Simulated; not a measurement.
Geometry relaxation, with input and output: MnH₃ (part 1 of 2)

MnH₃ (Pm-3n, 8 atoms in the cell), computed with DFT, r2SCAN, plane waves, PAW.

The structure was made by swapping elements on the sites of another compound; it need not be a known phase. The run did not end well. Figures and captions count atoms from 1; the log counts them from 0 in places.

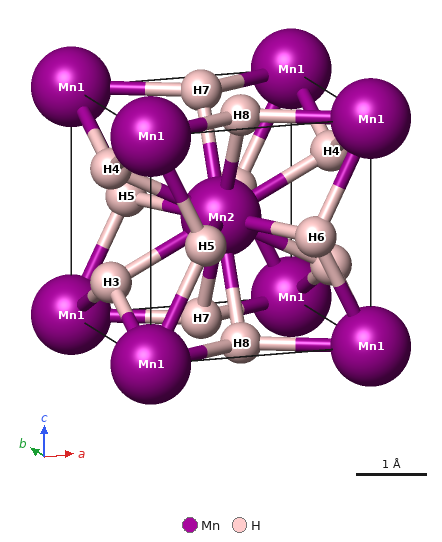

**Figure 1.** The structure as given in the input (ball-and-stick view of the cell of the calculation, seen slightly off an axis; atoms are numbered from 1 in the order of the input).

Input file:
```yaml
crystal:
  lattice:
    - [3.3704982968, 0.0, 0.0]
    - [0.0, 3.3704982968, 0.0]
    - [0.0, 0.0, 3.3704982968]
  atoms:
    - { symbol: Mn, position: [0.0, 0.0, 0.0], spin: 1.96 }
    - { symbol: Mn, position: [0.5, 0.5, 0.5], spin: 1.96 }
    - { symbol: H, position: [0.0, 0.5, 0.25] }
    - { symbol: H, position: [0.0, 0.5, 0.75] }
    - { symbol: H, position: [0.25, 0.0, 0.5] }
    - { symbol: H, position: [0.75, 0.0, 0.5] }
    - { symbol: H, position: [0.5, 0.75, 0.0] }
    - { symbol: H, position: [0.5, 0.25, 0.0] }
kpoints:
  mp_grid: { grid: [12, 12, 12] }
hamiltonian:
  xc: r2scan
scf:
  occupations: { method: gaussian, width: 0.1 }
  eigensolver: { kind: davidson }
  mixing: { algorithm: msr1, beta: 0.3, ndim: 16 }
output:
  forces: true
  eigenvalues: true
  stress: true
magnetization:
  spin_polarized: true
relax:
  adjacent_minimum: "off"
  f_tol: 0.01
  max_steps: 80
  cell: { stress_tol: 0.05 }
```

Run on 1 thread of Intel Xeon @ 2.50GHz (Skylake/Cascade Lake), 192 GiB of memory available, shared host.

Command:
```bash
dft run input.yaml --threads 1 --pin off --max-ram 2560MiB --backend cpu --events-out ev --progress --plain --runs-dir out
```

What the program printed:
```
Engine: dft, x86_64-unknown-linux-gnu
Pseudopotentials: kind: paw
Pseudopotential: Mn, paw, valence charge 15, recommended cutoff 500 eV (meta_gga), Mn.paw
Pseudopotential: H, paw, valence charge 1, recommended cutoff 500 eV (meta_gga), H.paw
Functional definition: r2SCAN
  parameter k0 = 0.174
  parameter k1 = 0.065
  parameter a1 = 4.9479
  exchange = r2scan_x(k0 = k0, k1 = k1, a1 = a1)
  correlation = r2scan_c
Crystal: 8 atoms, lattice volume = 38.290 Å³
Basis set: ecut = 500 eV, 949 PW (Γ), exchange–correlation on 100×100×100 points (64 copies of the dense FFT grid, shifted against one another)
Bands: 28, of which v1, the nominal top of the filled ones, is band 18 counted from 1 (17 counted from 0)
Symmetry: 48 space group operations
Space group: Pm-3n (ITA 223), of the structure as read, at distance tolerance 3.4e-5 Å
Magnetic group: BNS 223.104 (UNI 1606), of the structure as read, at distance tolerance 3.4e-5 Å
k-points: 84 of 1728
Non-local potential: Mn, projectors of the file, l = 0: 3, l = 1: 2, l = 2: 3, l = 3: 1
Non-local potential: H, projectors of the file, l = 0: 2, l = 1: 1
PAW form: soft (Blöchl's): semilocal exchange-correlation on the pseudo side does not see the compensation charge
PAW frozen core: Mn, regenerated for the run's functional (the file was generated under x = pbe(κ = 0.804, μ = 0.2195149727645171), c = pbe(β = 0.06672455060314922))
PAW one-centre angular grid: Mn, 590 points (default); XC on 160 Gauss nodes
PAW one-centre angular grid: H, 302 points (default); XC on 160 Gauss nodes
Initial density: superposition of atomic densities (chi_scale 0.1, normalization cell, long waves kept (reshape's long-wave potential 0.00 eV rms))
Starting moments: Σ|m| = 3.92 μB on 2 of 8 sites
Initial wavefunctions: pseudopotential atomic-orbital guess
Functional: x = r2scan, c = r2scan; τ floored in thin density (d = 2e-4 eV/Å³)
iter 1 solved again at ethr=2.42e-2 eV; its pass at ethr=1.00e-1 eV (dr2=8.69e0 eV) is discarded
SCF iter   1: F=—  HF=-7901.177968 eV  |F-HF|=—  |Δ(HF+E_count)|=         —  Δρ=1.06e-1 (↑7.24e-2 ↓1.06e-1)  dr2=9.91e0  dr2_τ=2.75e-2  dr2_m=1.28e-1  M=3.920 μB ∫|m|=4.169 μB  β_m=0.30  ethr=2.42e-2  ⟨swp⟩=2.1  Hψ=23698  notcnv=0
Mixer restart at iter 1: flushing history
eigensolver tolerance schedule calibrated: the retry pair's looser diagonalisation under-reported the residual by θ = 0.12 (0.20/decade); ethr = c·dr2/N_el runs at the constant in force after the calibration composes with the one it found (an armed cap, an earlier calibration), c = 2.5e-2
preconditioner: auto → Kerker (q_TF=auto, 2.700 Å⁻¹)  [metal: Δε(μ)=0.006 eV  Ē_g=10.229 eV  σ=0.100 eV  W_gap=0.03  n_scr=18 (ndim 16)  ℏωp=26.8 eV  f_vac=0.000  D(μ)=3.07/eV (n_scr^D=32)]
spin=Collinear: Kerker preconditioning applied to the charge; magnetization (m = ρ↑ − ρ↓) channel mixes plain (no charge-response kernel on spin).
SCF iter   2: F=—  HF=-7898.054771 eV  |F-HF|=—  |Δ(HF+E_count)|=    3.12e0  Δρ=5.45e-2 (↑2.65e-2 ↓5.45e-2)  dr2=9.29e-1  dr2_τ=2.70e-2  dr2_m=3.91e-1  M=4.143 μB ∫|m|=4.552 μB  β_m=0.35  ethr=6.99e-3  ⟨swp⟩=4.1  Hψ=13724  notcnv=0  defer=2
SCF iter   3: F=—  HF=-7898.693962 eV  |F-HF|=—  |Δ(HF+E_count)|=   6.39e-1  Δρ=3.78e-2 (↑3.78e-2 ↓2.72e-2)  dr2=1.45e-1  dr2_τ=8.03e-3  dr2_m=3.04e-1  M=4.223 μB ∫|m|=4.794 μB  β_m=0.67  ethr=6.56e-4  ⟨swp⟩=3.1  Hψ=11086  notcnv=0  defer=16
SCF iter   4: F=—  HF=-7900.681736 eV  |F-HF|=—  |Δ(HF+E_count)|=         —  Δρ=8.20e-2 (↑8.20e-2 ↓5.58e-2)  dr2=2.15e-1  dr2_τ=2.10e-2  dr2_m=1.63e0  M=5.454 μB ∫|m|=6.311 μB  β_m=1.00  ethr=1.02e-4  ⟨swp⟩=4.0  Hψ=13281  notcnv=0  defer=5
Mixer restart at iter 4: flushing history
SCF iter   5: F=—  HF=-7900.478301 eV  |F-HF|=—  |Δ(HF+E_count)|=   2.03e-1  Δρ=2.20e-2 (↑2.20e-2 ↓1.00e-2)  dr2=3.87e-2  dr2_τ=1.94e-3  dr2_m=7.90e-2  M=5.076 μB ∫|m|=6.060 μB  β_m=0.67  ethr=3.53e-5  ⟨swp⟩=4.4  Hψ=16712  notcnv=0  defer=1
SCF iter   6: F=—  HF=-7900.439854 eV  |F-HF|=—  |Δ(HF+E_count)|=   3.84e-2  Δρ=8.87e-3 (↑6.00e-3 ↓8.87e-3)  dr2=6.94e-2  dr2_τ=2.32e-4  dr2_m=2.22e-3  M=5.073 μB ∫|m|=6.122 μB  β_m=0.63  ethr=2.73e-5  ⟨swp⟩=4.3  Hψ=14814  notcnv=0
SCF iter   7: F=—  HF=-7900.438593 eV  |F-HF|=—  |Δ(HF+E_count)|=   1.26e-3  Δρ=7.06e-3 (↑6.39e-3 ↓7.06e-3)  dr2=3.12e-3  dr2_τ=2.53e-4  dr2_m=1.52e-2  M=4.950 μB ∫|m|=6.005 μB  β_m=0.66  ethr=2.73e-5  ⟨swp⟩=3.9  Hψ=14051  notcnv=0
SCF iter   8: F=—  HF=-7900.448995 eV  |F-HF|=—  |Δ(HF+E_count)|=   1.04e-2  Δρ=9.32e-3 (↑9.32e-3 ↓3.80e-3)  dr2=8.71e-3  dr2_τ=1.90e-4  dr2_m=1.40e-2  M=4.788 μB ∫|m|=5.844 μB  β_m=0.84  ethr=2.20e-6  ⟨swp⟩=4.4  Hψ=13715  notcnv=0
SCF iter   9: F=—  HF=-7900.444582 eV  |F-HF|=—  |Δ(HF+E_count)|=   4.41e-3  Δρ=1.84e-3 (↑1.57e-3 ↓1.84e-3)  dr2=2.00e-4  dr2_τ=1.77e-5  dr2_m=9.76e-4  M=4.677 μB ∫|m|=5.754 μB  β_m=0.92  ethr=2.20e-6  ⟨swp⟩=4.1  Hψ=12842  notcnv=0
SCF iter  10: F=—  HF=-7900.444769 eV  |F-HF|=—  |Δ(HF+E_count)|=   1.87e-4  Δρ=4.79e-4 (↑3.83e-4 ↓4.79e-4)  dr2=5.61e-6  dr2_τ=1.23e-6  dr2_m=6.35e-5  M=4.610 μB ∫|m|=5.691 μB  β_m=0.96  ethr=1.41e-7  ⟨swp⟩=4.4  Hψ=13465  notcnv=0
SCF iter  11: F=—  HF=-7900.444801 eV  |F-HF|=—  |Δ(HF+E_count)|=   3.18e-5  Δρ=1.57e-4 (↑1.06e-4 ↓1.57e-4)  dr2=1.82e-6  dr2_τ=8.47e-8  dr2_m=5.79e-6  M=4.629 μB ∫|m|=5.707 μB  β_m=0.98  ethr=3.96e-9  ⟨swp⟩=5.0  Hψ=14299  notcnv=0
SCF iter  12: F=—  HF=-7900.444803 eV  |F-HF|=—  |Δ(HF+E_count)|=   1.95e-6  Δρ=8.39e-5 (↑5.85e-5 ↓8.39e-5)  dr2=4.38e-7  dr2_τ=3.60e-8  dr2_m=1.72e-6  M=4.627 μB ∫|m|=5.705 μB  β_m=0.99  ethr=1.29e-9  ⟨swp⟩=4.0  Hψ=11444  notcnv=0
iter 13 solved again at ethr=2.03e-12 eV; its pass at ethr=3.09e-10 eV (dr2=2.87e-9 eV) is discarded
SCF iter  13: F=—  HF=-7900.444803 eV  |F-HF|=—  |Δ(HF+E_count)|=   3.95e-7  Δρ=1.58e-5 (↑1.58e-5 ↓1.54e-5)  dr2=3.09e-9  dr2_τ=1.57e-9  dr2_m=8.39e-8  M=4.626 μB ∫|m|=5.703 μB  β_m=1.00  ethr=2.03e-12  ⟨swp⟩=4.2  Hψ=23558  notcnv=0
SCF iter  14: F=-7900.444803 eV  HF=-7900.444803 eV  |F-HF|=3.27e-10  |Δ(HF+E_count)|=   1.29e-8  Δρ=2.02e-6 (↑2.02e-6 ↓6.84e-7)  dr2=9.52e-10  dr2_τ=1.81e-11  dr2_m=5.83e-10  M=4.626 μB ∫|m|=5.703 μB  ethr=2.03e-12  ⟨swp⟩=4.8  Hψ=13685  notcnv=0
SCF 1 converged in 14 iterations: F = -7900.444803 eV  dr2 = 9.52e-10
  Residual-converged pass: ⟨swp⟩=1.2  Hψ=4760  notcnv=0  max |occ|·‖R‖ = 6.6e-6 eV (tolerance 6.7e-6 eV)  dr2=9.52e-10  dr2_τ=1.82e-11  dr2_m=5.83e-10  dr2_onsite=4.56e-10  max |Δocc| = 1.4e-10
  greatest PAW one-centre occupation: 1.003 electrons in one spin orbital (limit 2), on the Mn atom at site 1 (counted from 0), in its partial waves of l = 1
relax step   1: F+E_penalty+E_count = -7900.44480342 eV  Δ(F+E_penalty+E_count) = +0.000e0 eV  max|allowed force component| = 3.298e-19 eV/Å  Δτ_max = 0.0000 Å  P = +3.608 GPa  Ω = 38.290 Å³  (14 SCF iters, dr2 threshold 1.00e-7 eV, accepted)
Crystal: 8 atoms, lattice volume = 39.057 Å³
Basis set: ecut = 500 eV, 1021 PW (Γ), exchange–correlation on 100×100×100 points (64 copies of the dense FFT grid, shifted against one another)
Initial density: handed on by an earlier stage of this run
Starting moments: Σ|m| = 3.92 μB on 2 of 8 sites; this step starts from the density that it was given
Initial wavefunctions: those handed on with the density
iter 1 solved again at ethr=2.22e-6 eV; its pass at ethr=1.00e-1 eV (dr2=8.00e-4 eV) is discarded
SCF iter   1: F=—  HF=-7900.447352 eV  |F-HF|=—  |Δ(HF+E_count)|=         —  Δρ=1.07e-2 (↑1.07e-2 ↓4.51e-3)  dr2=1.42e-2  dr2_τ=2.33e-3  dr2_m=2.00e-2  M=4.798 μB ∫|m|=5.911 μB  β_m=0.30  ethr=2.22e-6  ⟨swp⟩=5.2  Hψ=28804  notcnv=0
eigensolver tolerance schedule calibrated: the retry pair's looser diagonalisation under-reported the residual by θ = 0.94 (0.20/decade); ethr = c·dr2/N_el runs at the constant in force after the calibration composes with the one it found (an armed cap, an earlier calibration), c = 2.4e-2
preconditioner: auto → none  [metal: Δε(μ)=0.015 eV  Ē_g=10.165 eV  σ=0.100 eV  W_gap=0.09  n_scr=6 (ndim 16)  ℏωp=26.6 eV  f_vac=0.000  D(μ)=3.21/eV (n_scr^D=32)]
SCF iter   2: F=—  HF=-7900.451722 eV  |F-HF|=—  |Δ(HF+E_count)|=   4.37e-3  Δρ=3.66e-3 (↑3.66e-3 ↓3.62e-3)  dr2=4.77e-4  dr2_τ=1.09e-4  dr2_m=4.56e-3  M=4.771 μB ∫|m|=5.877 μB  β_m=0.38  ethr=2.22e-6  ⟨swp⟩=4.6  Hψ=15120  notcnv=0
SCF iter   3: F=—  HF=-7900.454081 eV  |F-HF|=—  |Δ(HF+E_count)|=   2.36e-3  Δρ=3.52e-3 (↑3.49e-3 ↓3.52e-3)  dr2=2.44e-5  dr2_τ=8.01e-5  dr2_m=4.39e-3  M=4.809 μB ∫|m|=5.912 μB  β_m=0.47  ethr=3.22e-7  ⟨swp⟩=4.0  Hψ=11357  notcnv=0
SCF iter   4: F=—  HF=-7900.459504 eV  |F-HF|=—  |Δ(HF+E_count)|=   5.42e-3  Δρ=4.57e-3 (↑4.57e-3 ↓3.70e-3)  dr2=1.99e-4  dr2_τ=8.35e-5  dr2_m=6.10e-3  M=4.907 μB ∫|m|=6.003 μB  β_m=0.04  ethr=1.64e-8  ⟨swp⟩=4.9  Hψ=14976  notcnv=0
SCF iter   5: F=—  HF=-7900.460217 eV  |F-HF|=—  |Δ(HF+E_count)|=   7.13e-4  Δρ=3.40e-3 (↑1.79e-3 ↓3.40e-3)  dr2=1.00e-3  dr2_τ=6.82e-5  dr2_m=2.37e-3  M=4.939 μB ∫|m|=6.030 μB  β_m=0.29  ethr=1.64e-8  ⟨swp⟩=5.2  Hψ=15624  notcnv=0
SCF iter   6: F=—  HF=-7900.464856 eV  |F-HF|=—  |Δ(HF+E_count)|=   4.64e-3  Δρ=3.32e-3 (↑3.32e-3 ↓3.01e-3)  dr2=8.25e-5  dr2_τ=6.40e-5  dr2_m=3.55e-3  M=5.100 μB ∫|m|=6.182 μB  β_m=0.87  ethr=1.64e-8  ⟨swp⟩=5.2  Hψ=16151  notcnv=0
SCF iter   7: F=—  HF=-7900.464092 eV  |F-HF|=—  |Δ(HF+E_count)|=   7.64e-4  Δρ=2.91e-3 (↑2.75e-3 ↓2.91e-3)  dr2=2.82e-5  dr2_τ=3.83e-5  dr2_m=2.86e-3  M=5.312 μB ∫|m|=6.397 μB  β_m=0.75  ethr=1.64e-8  ⟨swp⟩=5.8  Hψ=17343  notcnv=0
SCF iter   8: F=—  HF=-7900.465793 eV  |F-HF|=—  |Δ(HF+E_count)|=   1.70e-3  Δρ=2.93e-4 (↑1.35e-4 ↓2.93e-4)  dr2=9.76e-6  dr2_τ=2.30e-6  dr2_m=1.42e-5  M=5.232 μB ∫|m|=6.318 μB  β_m=0.88  ethr=1.64e-8  ⟨swp⟩=5.1  Hψ=15186  notcnv=0
SCF iter   9: F=—  HF=-7900.465869 eV  |F-HF|=—  |Δ(HF+E_count)|=   7.60e-5  Δρ=1.74e-4 (↑5.24e-5 ↓1.74e-4)  dr2=6.66e-6  dr2_τ=1.45e-7  dr2_m=3.79e-6  M=5.225 μB ∫|m|=6.312 μB  β_m=0.94  ethr=6.59e-9  ⟨swp⟩=4.1  Hψ=12278  notcnv=0
SCF iter  10: F=—  HF=-7900.465898 eV  |F-HF|=—  |Δ(HF+E_count)|=   2.96e-5  Δρ=1.23e-4 (↑1.23e-4 ↓6.19e-5)  dr2=1.18e-6  dr2_τ=3.96e-8  dr2_m=2.99e-6  M=5.215 μB ∫|m|=6.302 μB  β_m=0.97  ethr=4.50e-9  ⟨swp⟩=4.5  Hψ=13043  notcnv=0
SCF iter  11: F=—  HF=-7900.465898 eV  |F-HF|=—  |Δ(HF+E_count)|=   1.47e-7  Δρ=2.20e-5 (↑1.23e-5 ↓2.20e-5)  dr2=3.44e-7  dr2_τ=2.25e-9  dr2_m=1.52e-8  M=5.216 μB ∫|m|=6.304 μB  β_m=0.98  ethr=7.99e-10  ⟨swp⟩=4.2  Hψ=10970  notcnv=0
SCF iter  12: F=-7900.465898 eV  HF=-7900.465899 eV  |F-HF|=3.17e-7  |Δ(HF+E_count)|=   6.77e-7  Δρ=1.73e-5 (↑1.54e-5 ↓1.73e-5)  dr2=3.66e-7  dr2_τ=1.49e-9  dr2_m=2.33e-9  M=5.215 μB ∫|m|=6.303 μB  ethr=2.32e-10  ⟨swp⟩=4.2  Hψ=12029  notcnv=0
the search or the solves at the SCF's close seem to have found levels that the self-consistency loop had missed (the run counts 1). By its estimate they hold under 1e-12 electrons; where the run keeps them, the occupations were computed again with them
SCF 2 converged in 12 iterations: F = -7900.465898 eV  dr2 = 3.66e-7
[... from here on the iterations of each SCF are left out, up to the last one ...]
  Residual-converged pass: ⟨swp⟩=1.8  Hψ=5564  notcnv=0  max |occ|·‖R‖ = 1.9e-5 eV (tolerance 1.9e-5 eV)  dr2=3.66e-7  dr2_τ=1.47e-9  dr2_m=2.36e-9  dr2_onsite=5.76e-8  max |Δocc| = 2.2e-10
relax step   2: F+E_penalty+E_count = -7900.46589842 eV  Δ(F+E_penalty+E_count) = -2.110e-2 eV  max|allowed force component| = 1.409e-18 eV/Å  Δτ_max = 0.0000 Å  P = +5.554 GPa  Ω = 39.057 Å³  energy of the carried Pulay correction = -6.616e-4 eV  (12 SCF iters, dr2 threshold 8.00e-7 eV, accepted)
Crystal: 8 atoms, lattice volume = 41.247 Å³
eigensolver tolerance schedule calibrated: the retry pair's looser diagonalisation under-reported the residual by θ = 0.94 (0.25/decade); ethr = c·dr2/N_el runs at the constant in force after the calibration composes with the one it found (an armed cap, an earlier calibration), c = 1.6e-2
preconditioner: auto → Kerker (q_TF=auto, 2.667 Å⁻¹)  [metal: Δε(μ)=0.001 eV  Ē_g=9.882 eV  σ=0.100 eV  W_gap=0.01  n_scr=18 (ndim 16)  ℏωp=25.9 eV  f_vac=0.000  D(μ)=1.91/eV (n_scr^D=18)]
spin=Collinear: Kerker preconditioning applied to the charge; magnetization (m = ρ↑ − ρ↓) channel mixes plain (no charge-response kernel on spin).
eigensolver tolerance schedule: the retry pair's looser diagonalisation over-reported the residual by 0.12 of it (diagonalisation noise at 0.12 of the residual, at the tolerance the schedule requests for it); recorded, not acted on — ethr = c·dr2/N_el stays at c = 1.6e-2
the search or the solves at the SCF's close seem to have found levels that the self-consistency loop had missed (the run counts 1). By its estimate they hold under 1e-12 electrons; where the run keeps them, the occupations were computed again with them
SCF 3 converged in 11 iterations: F = -7900.512100 eV  dr2 = 1.27e-7
  Residual-converged pass: ⟨swp⟩=1.1  Hψ=4738  notcnv=0  max |occ|·‖R‖ = 1.9e-5 eV (tolerance 1.9e-5 eV)  dr2=1.27e-7  dr2_τ=4.43e-10  dr2_m=6.59e-10  dr2_onsite=1.66e-8  max |Δocc| = 3.8e-13
relax step   3: F+E_penalty+E_count = -7900.51210017 eV  Δ(F+E_penalty+E_count) = -4.620e-2 eV  max|allowed force component| = 4.337e-19 eV/Å  Δτ_max = 0.0000 Å  P = +1.367 GPa  Ω = 41.247 Å³  energy of the carried Pulay correction = -2.481e-3 eV  (11 SCF iters, dr2 threshold 8.00e-7 eV, accepted)
Crystal: 8 atoms, lattice volume = 42.017 Å³
Basis set: ecut = 500 eV, 1045 PW (Γ), exchange–correlation on 100×100×100 points (64 copies of the dense FFT grid, shifted against one another)
eigensolver tolerance schedule calibrated: the retry pair's looser diagonalisation under-reported the residual by θ = 0.94 (0.20/decade); ethr = c·dr2/N_el runs at the constant in force after the calibration composes with the one it found (an armed cap, an earlier calibration), c = 2.6e-2
preconditioner: auto → none  [metal: Δε(μ)=0.005 eV  Ē_g=9.844 eV  σ=0.100 eV  W_gap=0.03  n_scr=6 (ndim 16)  ℏωp=25.6 eV  f_vac=0.000  D(μ)=3.01/eV (n_scr^D=26)]
eigensolver tolerance schedule calibrated: the retry pair's looser diagonalisation under-reported the residual by θ = 0.57 (0.23/decade); ethr = c·dr2/N_el runs at the constant in force after the calibration composes with the one it found (an armed cap, an earlier calibration), c = 1.9e-2
SCF 4 converged in 11 iterations: F = -7900.518579 eV  dr2 = 3.41e-9
  Residual-converged pass: ⟨swp⟩=1.5  Hψ=4990  notcnv=0  max |occ|·‖R‖ = 1.9e-5 eV (tolerance 1.9e-5 eV)  dr2=3.42e-9  dr2_τ=3.74e-11  dr2_m=7.72e-10  dr2_onsite=9.71e-10  max |Δocc| = 9.7e-11
relax step   4: F+E_penalty+E_count = -7900.51857936 eV  Δ(F+E_penalty+E_count) = -6.479e-3 eV  max|allowed force component| = 9.396e-19 eV/Å  Δτ_max = 0.0000 Å  P = +1.847 GPa  Ω = 42.017 Å³  energy of the carried Pulay correction = -3.096e-3 eV  (11 SCF iters, dr2 threshold 8.00e-7 eV, accepted)
Crystal: 8 atoms, lattice volume = 44.960 Å³
Basis set: ecut = 500 eV, 1189 PW (Γ), exchange–correlation on 100×100×100 points (64 copies of the dense FFT grid, shifted against one another)
eigensolver tolerance schedule calibrated: the retry pair's looser diagonalisation under-reported the residual by θ = 0.93 (0.25/decade); ethr = c·dr2/N_el runs at the constant in force after the calibration composes with the one it found (an armed cap, an earlier calibration), c = 1.6e-2
preconditioner: auto → Kerker (q_TF=auto, 2.629 Å⁻¹)  [metal: Δε(μ)=0.007 eV  Ē_g=9.499 eV  σ=0.100 eV  W_gap=0.04  n_scr=18 (ndim 16)  ℏωp=24.8 eV  f_vac=0.000  D(μ)=2.51/eV (n_scr^D=26)]
spin=Collinear: Kerker preconditioning applied to the charge; magnetization (m = ρ↑ − ρ↓) channel mixes plain (no charge-response kernel on spin).
the search or the solves at the SCF's close seem to have found levels that the self-consistency loop had missed (the run counts 1). By its estimate they hold under 1e-12 electrons; where the run keeps them, the occupations were computed again with them
SCF 5 converged in 10 iterations: F = -7900.528891 eV  dr2 = 5.51e-7
  Residual-converged pass: ⟨swp⟩=2.1  Hψ=5396  notcnv=0  max |occ|·‖R‖ = 1.9e-5 eV (tolerance 1.9e-5 eV)  dr2=5.51e-7  dr2_τ=2.79e-9  dr2_m=4.03e-8  dr2_onsite=8.39e-8  max |Δocc| = 1.2e-9
  greatest PAW one-centre occupation: 1.004 electrons in one spin orbital (limit 2), on the Mn atom at site 1 (counted from 0), in its partial waves of l = 1
relax step   5: F+E_penalty+E_count = -7900.52889094 eV  Δ(F+E_penalty+E_count) = -1.031e-2 eV  max|allowed force component| = 1.428e-18 eV/Å  Δτ_max = 0.0000 Å  P = -1.011 GPa  Ω = 44.960 Å³  energy of the carried Pulay correction = -5.347e-3 eV  (10 SCF iters, dr2 threshold 8.00e-7 eV, accepted)
Crystal: 8 atoms, lattice volume = 43.873 Å³
Basis set: ecut = 500 eV, 1141 PW (Γ), exchange–correlation on 100×100×100 points (64 copies of the dense FFT grid, shifted against one another)
iter 1 solved again at ethr=2.62e-6 eV; its pass at ethr=1.00e-1 eV (dr2=9.43e-4 eV) is discarded
```

The run behind this (8 atoms in its input) was stopped at its time limit after 5.2 min of wall time on one thread of Intel Xeon Platinum 8259CL (Skylake/Cascade Lake). The machine was shared with other jobs. The program was a development build.
